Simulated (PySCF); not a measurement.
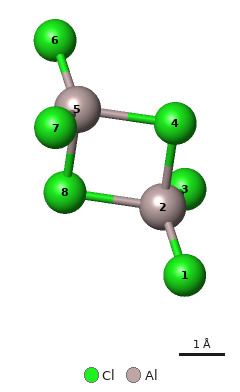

Starting structure of Al$_{2}$Cl$_{6}$. A ball-and-stick model, seen from a free direction.

The start comes from GFN2-xTB.

All numbers below come from PBE0-D3(BJ)/def2-SVP geometry optimisation, gas phase (PySCF).

```xyz
8

Cl   -1.5475   -2.6491    0.1536
Al   -1.4891   -0.6235    0.1544
Cl   -2.9783    0.7425    0.3074
Cl   -0.1514    0.0164   -1.5355
Al    1.4946    0.6308   -0.1338
Cl    1.5751    2.6558   -0.1376
Cl    2.9718   -0.7488   -0.2832
Cl    0.1520    0.0042    1.5564
```

What does the optimiser find from here?

Answer. Over 7 geometry steps the energy falls by 0.246 eV. The largest force component goes from 1.2 to 0.015 eV/Å. Cl1 moves most after the best rigid fit: 0.12 Å. Largest moves by element: Cl 0.12 Å, Al 0.03 Å. Near-neighbour distances that change, for instance: Al2–Cl3 2.027 → 2.081 Å, Al2–Cl4 2.248 → 2.276 Å. Bond angles that change, for instance: Cl6–Al5–Cl7 130.6° → 123.6°, Al2–Cl8–Al5 92.6° → 89.1°, Cl4–Al5–Cl8 87.4° → 90.9°. The run took roughly 2.2 core-minutes on a shared host.

The structure at the end:

```xyz
8

Cl   -1.6611   -2.6909    0.1636
Al   -1.4616   -0.6181    0.1493
Cl   -3.0670    0.6956    0.3190
Cl   -0.1545    0.0098   -1.6055
Al    1.4681    0.6260   -0.1289
Cl    1.6799    2.6975   -0.1466
Cl    3.0657   -0.6973   -0.2954
Cl    0.1578    0.0057    1.6263
```

After the run, drawn alike:

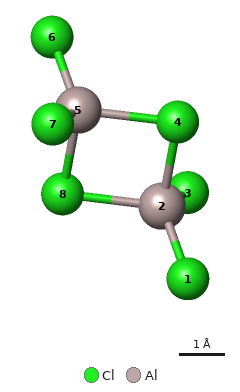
